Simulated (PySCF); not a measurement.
## Al14N14: excited-state calculation

Al14N14, computed with TDDFT PBE0/6-31G*, vertical, gas phase, core orbitals frozen in the response, virtual orbitals cut by energy (PySCF 2.14.0).

The geometry comes from this level: GFN2-xTB.

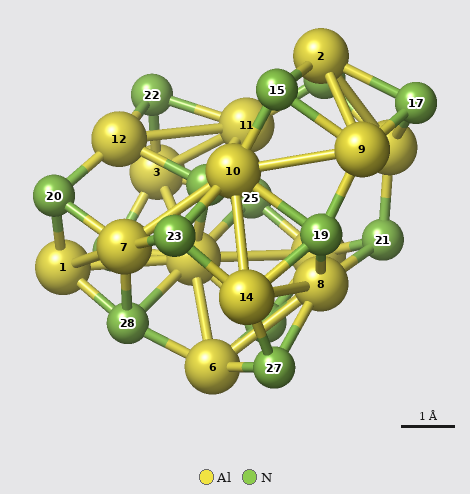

*The structure (ball-and-stick view, seen at a tilt; atoms are numbered from 1 in the order of the input). Sticks mark near contacts.*

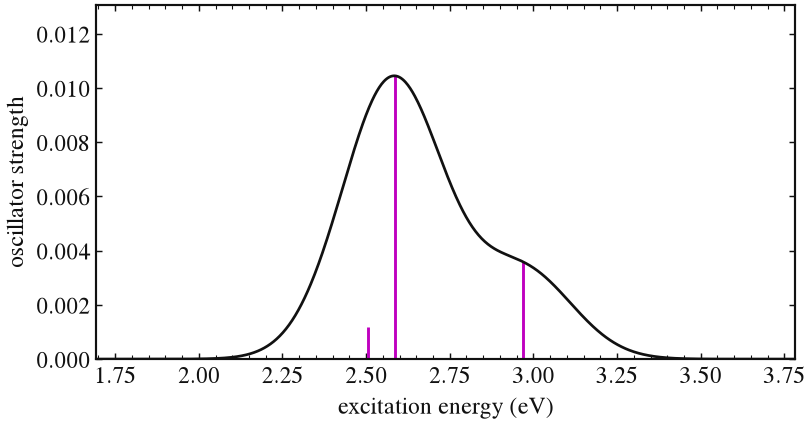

*Computed excitations as sticks (degenerate states added up, dark ones marked on the axis), with a Gaussian envelope of 0.35 eV full width at half maximum, scaled to the tallest.*

Of the 3 states the lowest lies at 2.51 eV (f = 0.001); the strongest line is at 2.59 eV, or 479 nm (f = 0.010).

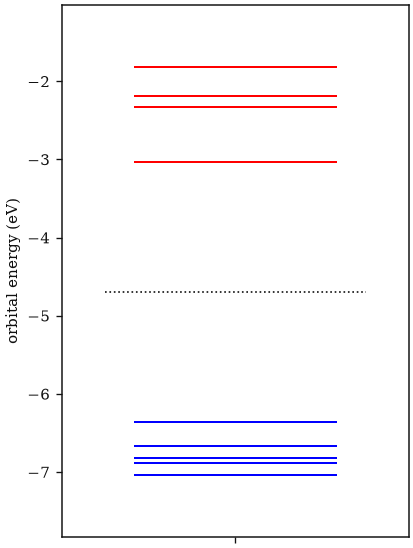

*Orbital energies near the frontier; the dotted line parts filled from empty levels, and levels within 0.02 eV of each other stand side by side.*

Highest filled −6.36 eV, lowest empty −3.04 eV, 3.32 eV apart.

The input and output of the run follow.

Input:
```
{"job": {"kind": "uv", "basis": "6-31G*", "grid": 1, "kgrid": 0, "vcut": 2.5, "nstates": 3, "ntriplets": 0, "tda": false, "delta": ["ip_vertical"], "pop": false, "xc": "PBE0"}, "charge": 0, "multiplicity": 1}
Al    -1.518569     3.140489    -1.088853
Al     2.067243    -1.112570     2.492042
Al     1.749193     2.692468    -1.312960
Al     1.424075    -0.787486    -2.163690
Al    -0.165097     1.043100    -1.420412
Al    -2.260998    -0.279132    -2.054007
Al    -2.181850     1.321440     0.531597
Al    -0.549131    -1.917329    -0.916289
Al     0.269578    -2.788163     2.096236
Al    -0.738493    -0.474803     1.751849
Al     1.986497     0.712754     0.247890
Al     0.193373     2.499425     0.932767
Al     2.260131    -2.208830     0.269633
Al    -2.684906    -1.515872     0.458909
N      0.356523    -1.051412     3.076936
N      0.019635     0.601228     0.435256
N      2.025313    -3.080724     1.869988
N      0.050833     2.902412    -1.947299
N     -1.003706    -2.364984     0.871765
N     -1.518688     3.102601     0.773449
N      1.283137    -2.341642    -1.237921
N      1.946026     2.675054     0.519661
N     -2.608972    -0.078745     1.576100
N     -0.429494    -0.501325    -2.414212
N      2.004832     0.853865    -1.675614
N      2.964850    -0.577960     0.997363
N     -2.633746    -1.861030    -1.308176
N     -2.320128     1.413687    -1.353682
```

The first line tells a small driver script what to run in PySCF; the rest is the geometry in Å.

Launched with:
```bash
OMP_NUM_THREADS=2 python <driver script> task.json out
```

Log:
```
start: PBE on a coarse grid of 34853 points
cycle   1  E = -4157.7762032807  dE =  6.589e+00  |g| = 2.242e+00  |ddm| = 7.939e+00
cycle   2  E = -4148.0041353388  dE =  9.772e+00  |g| = 5.761e+00  |ddm| = 2.610e+01
cycle   3  E = -4158.6892592165  dE = -1.069e+01  |g| = 1.122e+00  |ddm| = 2.456e+01
cycle   4  E = -4158.9442306038  dE = -2.550e-01  |g| = 7.449e-01  |ddm| = 2.721e+00
cycle   5  E = -4159.0420179193  dE = -9.779e-02  |g| = 4.099e-01  |ddm| = 1.389e+00
cycle   6  E = -4159.0818747560  dE = -3.986e-02  |g| = 1.346e-01  |ddm| = 6.574e-01
cycle   7  E = -4159.0852480380  dE = -3.373e-03  |g| = 7.322e-02  |ddm| = 2.269e-01
cycle   8  E = -4159.0864758689  dE = -1.228e-03  |g| = 2.214e-02  |ddm| = 1.103e-01
cycle   9  E = -4159.0865724048  dE = -9.654e-05  |g| = 1.095e-02  |ddm| = 4.047e-02
cycle  10  E = -4159.0865906739  dE = -1.827e-05  |g| = 5.566e-03  |ddm| = 2.266e-02
final grid: 143712 points
cycle  11  E = -4158.9858123672  dE = -2.371e-02  |g| = 5.633e-02  |ddm| = 9.237e-01
cycle  12  E = -4158.9844558627  dE =  1.357e-03  |g| = 9.425e-02  |ddm| = 2.309e-01
cycle  13  E = -4158.9865915443  dE = -2.136e-03  |g| = 1.859e-02  |ddm| = 1.326e-01
cycle  14  E = -4158.9866511940  dE = -5.965e-05  |g| = 1.025e-02  |ddm| = 3.359e-02
cycle  15  E = -4158.9866751003  dE = -2.391e-05  |g| = 1.715e-03  |ddm| = 1.569e-02
cycle  16  E = -4158.9866765538  dE = -1.454e-06  |g| = 1.158e-03  |ddm| = 3.581e-03
cycle  17  E = -4158.9866755814  dE =  9.724e-07  |g| = 3.214e-04  |ddm| = 1.725e-03
cycle  18  E = -4158.9866761945  dE = -6.131e-07  |g| = 1.026e-04  |ddm| = 6.606e-04
cycle  19  E = -4158.9866788809  dE = -2.686e-06  |g| = 3.531e-05  |ddm| = 1.835e-04
converged SCF energy = -4158.9866788809
Vertical ionisation energy (delta-SCF) = 7.5814 eV   <S^2> = 0.766

Static polarisability (au): isotropic 334.999, principal 298.520 339.842 366.636

Singlet excitations
state   eV       nm        f      main configurations
  1   2.5060    494.7   0.00118   H->L 0.56, H-1->L 0.35
  2   2.5871    479.2   0.01045   H-1->L 0.56, H->L 0.31
  3   2.9689    417.6   0.00359   H-2->L 0.88
```

Summary:

- outcome: converged
- total energy: −4158.986679 hartree
- HOMO: −6.36 eV
- LUMO: −3.04 eV
- dipole moment: 4.67 D
- mean polarisability: 335.00 a.u.
- vertical ionisation energy: 7.58 eV
- lowest excitation: 2.51 eV
- hardware: 2 CPU threads, shared host
- wall time: 5 min (CPU time 9.9 min)
- peak memory: 1.7 GiB

Settings chosen away from the usual ones: PBE0/6-31G*; 3 states, virtual cutoff 2.5.

Hardware: 2 threads of Intel Xeon Platinum 8259CL. The machine was shared with other jobs.
